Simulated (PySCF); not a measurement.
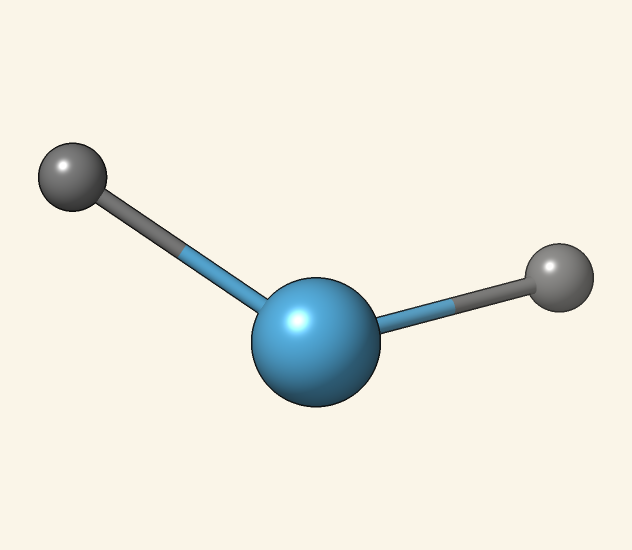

Colours: strontium blue, fluorine grey.

Computed geometry: PBE/def2-TZVP with core potentials optimisation.

What does the picture show?

The molecule is SrF2. The point group is C2v. Coordination: 1 Sr bent.

More results for the same structure follow; atom numbers are the same in all pictures, views and colours differ.

Shape

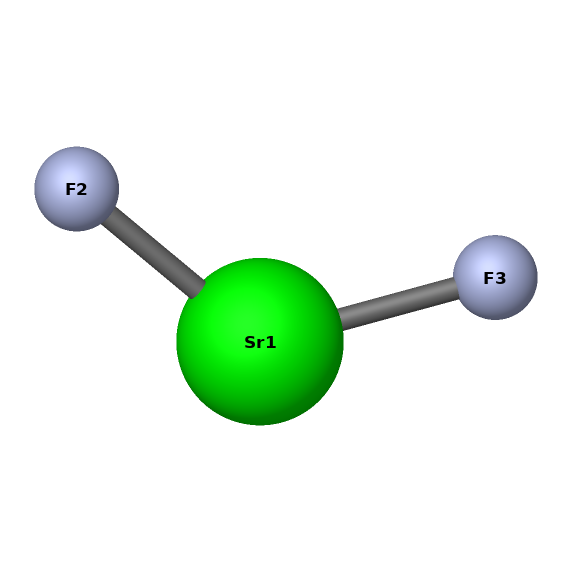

Which atoms are bonded, and how long are the bonds?

```json
{"bond": "Sr1–F2", "length (Å)": "2.130"}
{"bond": "Sr1–F3", "length (Å)": "2.130"}
```

Electronic properties

Properties computed with RKS-based PBE, Sr def2-TZVP with ECP28, F def2-TZVP; scalar-relativistic core potentials; density fitting (PySCF 2.14.0).

Computed properties:

- dipole moment: 6.38 D
- HOMO energy (Kohn–Sham orbital): −6.57 eV
- LUMO energy (Kohn–Sham orbital): −2.39 eV
- HOMO–LUMO gap: 4.19 eV
- mean static polarisability: 26.2 bohr³
- ideal-gas entropy at 298 K (rigid rotor, harmonic): 289.1 J/(mol K)
- harmonic zero-point energy: 6.1 kJ/mol

Charges

The questions are on Mulliken charges. Properties computed with RKS-based PBE, Sr def2-TZVP with ECP28, F def2-TZVP; scalar-relativistic core potentials; density fitting (PySCF 2.14.0).

Give the Mulliken charges atom by atom.

| atom | value (e) |
| --- | --- |
| Sr1 | 1.29 |
| F2 | −0.65 |
| F3 | −0.65 |

Vibrations

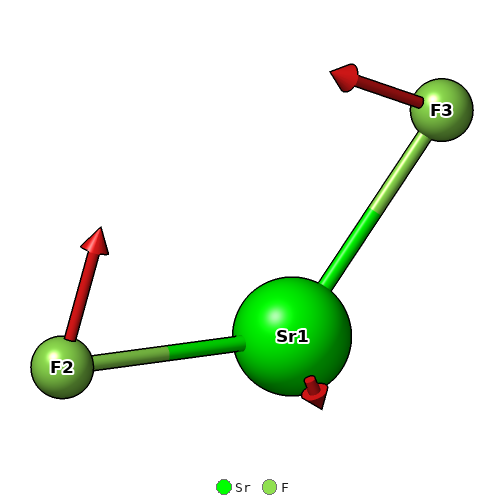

The arrows show one normal mode. Harmonic vibrations computed with RKS-based PBE, Sr def2-TZVP with ECP28, F def2-TZVP; scalar-relativistic core potentials; density fitting (PySCF 2.14.0) at a stationary point of the same level.

**What kind of motion is it?**

Mostly F–Sr–F bending.

**At what wavenumber does it lie?**

83 cm⁻¹, symmetry a1 in C2v, infrared intensity 36 km/mol; it is mode 1 of 3 counted from the lowest.

Mulliken values depend strongly on the basis set and can even reverse the polarity of a bond.

Time and hardware: the PySCF run behind this (3 atoms in its input) took 16 s of wall time on 2 threads of Arm Neoverse V2. The host was shared with other jobs.
